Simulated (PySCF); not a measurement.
CH9OSi3 (doublet)

```yaml
atoms:
  - { symbol: Si, position_ang: [0.5139, 1.1769, 0.2444] }
  - { symbol: Si, position_ang: [1.4552, 0.4592, -1.7948] }
  - { symbol: C, position_ang: [0.2217, -0.2523, 1.4264] }
  - { symbol: Si, position_ang: [-1.2959, -1.2888, 0.9850] }
  - { symbol: O, position_ang: [-1.0080, 1.8587, 0.0231] }
  - { symbol: H, position_ang: [1.5733, 1.6314, -2.7191] }
  - { symbol: H, position_ang: [2.8310, -0.0626, -1.5182] }
  - { symbol: H, position_ang: [0.6738, -0.6077, -2.5015] }
  - { symbol: H, position_ang: [1.1206, -0.8923, 1.4288] }
  - { symbol: H, position_ang: [0.0960, 0.1277, 2.4551] }
  - { symbol: H, position_ang: [-1.3012, -2.5586, 1.7786] }
  - { symbol: H, position_ang: [-1.2700, -1.6472, -0.4664] }
  - { symbol: H, position_ang: [-2.5512, -0.5411, 1.2819] }
  - { symbol: H, position_ang: [-1.0657, 2.5820, -0.6090] }
```

Geometry: PBE0-D3(BJ)/def2-SVP.

All numbers below come from PySCF, UKS B3LYP, IGLO-III on C O Si, pcH-1 on H, non-relativistic, mean-field spin-orbit, GIAO.

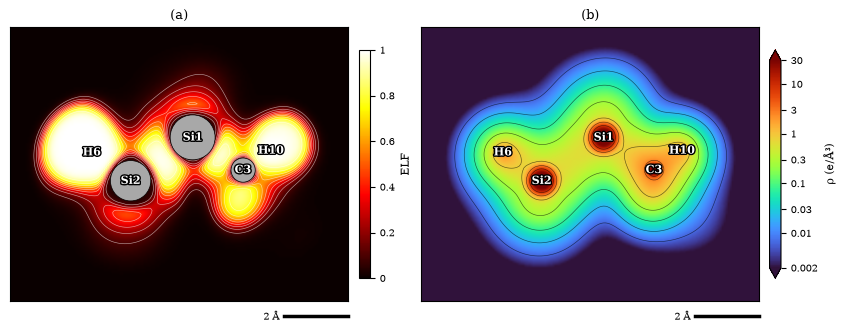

Figure 1. (a) ELF; (b) electron density on the plane of atoms Si1, Si2 and H6. Grey discs cover the atomic cores in the ELF map.

Q: Interpret the plot.

A:
- The section cuts through Si, C and H sites.
- C–Si (1.88 Å): ρ is about 0.92 e/Å³ halfway; the ELF peaks at about 0.95 between the atoms: localised, covalent bonding.
- Si–Si (2.36 Å): ρ at the midpoint is about 0.6 e/Å³; the ELF peaks at about 1 between the atoms, as expected for a shared electron pair.
- C–H (1.10 Å): the density is about 1.9 e/Å³ at the midpoint; the ELF climbs to about 1 towards the hydrogen, as it does in any bond to H: a covalent bond by its length.
- Si–H (1.50 Å): ρ at the midpoint is about 0.78 e/Å³; the ELF climbs to about 1 towards the hydrogen.

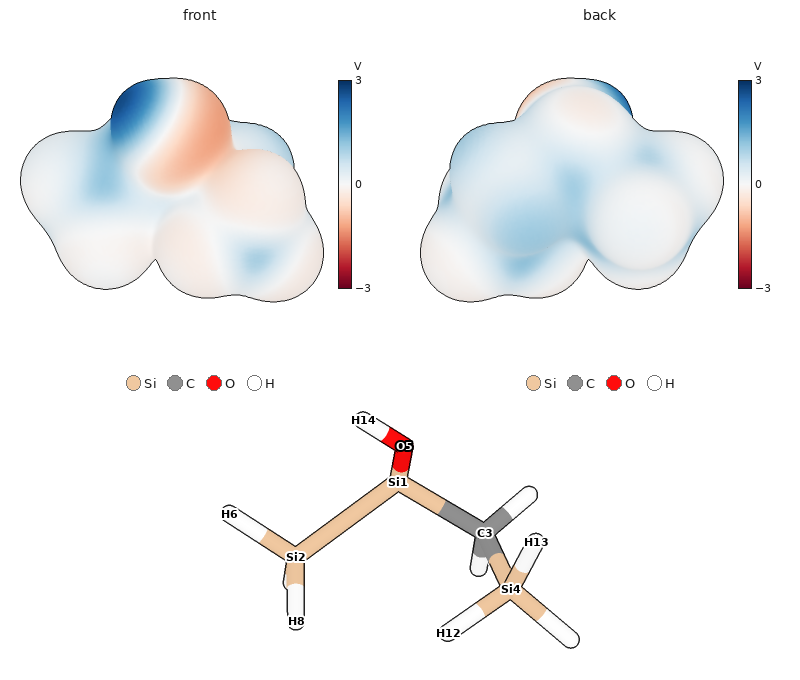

Figure 2. The electrostatic potential painted on the density surface at 0.002 e/bohr³, seen from the front and from behind; red is negative and blue positive. The bare structure is drawn below in the same view.

Q: Which sites attract a positive test charge, and which a negative one?

A: A positive charge is drawn to the negative regions and a negative charge to the positive ones. The most negative region (about −1.2 V) lies over O5, the most positive (about +2.5 V) over H14. O5 is a likely acceptor of a hydrogen bond.

The PySCF run behind this (14 atoms in its input) needed 90 s of wall time on one thread of Arm Neoverse V2, with a peak memory of 0.98 GiB. The host was shared, so the time is rough.
